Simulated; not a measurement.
C7O (slab), 64 atoms, a = 5.04 Å, b = 5.04 Å, c = 29.54 Å, α = 90.00°, β = 90.00°, γ = 90.00°.

The calculation used an electronic-structure code, DFT PBE, scalar-relativistic, plane waves, PAW.

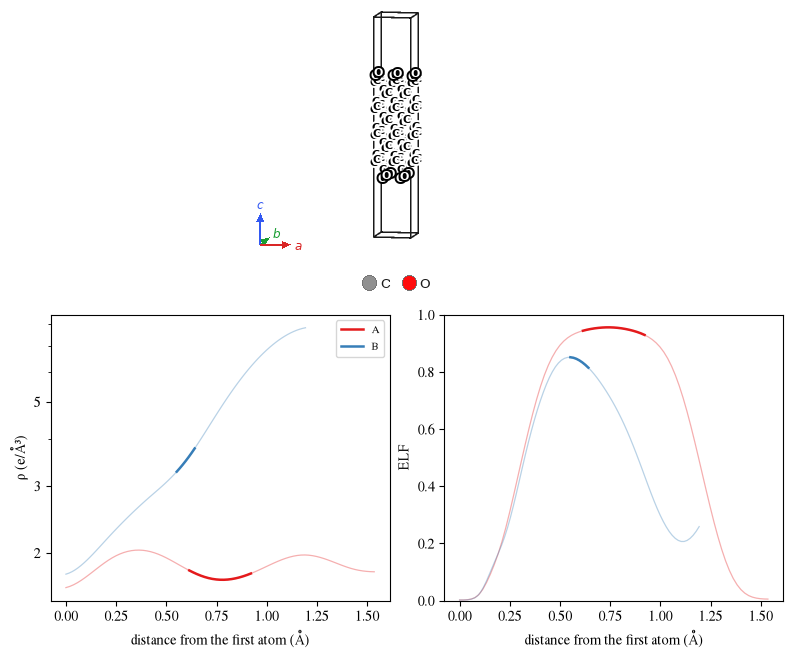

C7O (slab). Valence pseudo-density and electron localisation function along straight lines between neighbouring atoms. Thin, pale parts lie inside the atomic spheres. The structure is drawn too.

The density is the valence pseudo-density of a PAW calculation; it isn't the true density close to the nuclei.

### Which curve belongs to which contact (C–C and C–O)? The first atom named is at distance zero.

Curve A: C–C (1.54 Å): ρ at the midpoint is about 1.7 e/Å³; the ELF peaks at about 0.95 between the atoms (localised, covalent bonding). Curve B: C–O (1.19 Å): the density is about 3.5 e/Å³ at the midpoint; the ELF peaks at about 0.85 between the atoms (inside overlapping PAW spheres, so only a guide); a short, multiple covalent bond.

A run of the PBE relaxation behind this (64 atoms in its input) took 5.9 min of wall time on 8 threads of Arm Neoverse V1, with a peak memory of 5.9 GiB. The host was shared with other jobs. The program was a development build.
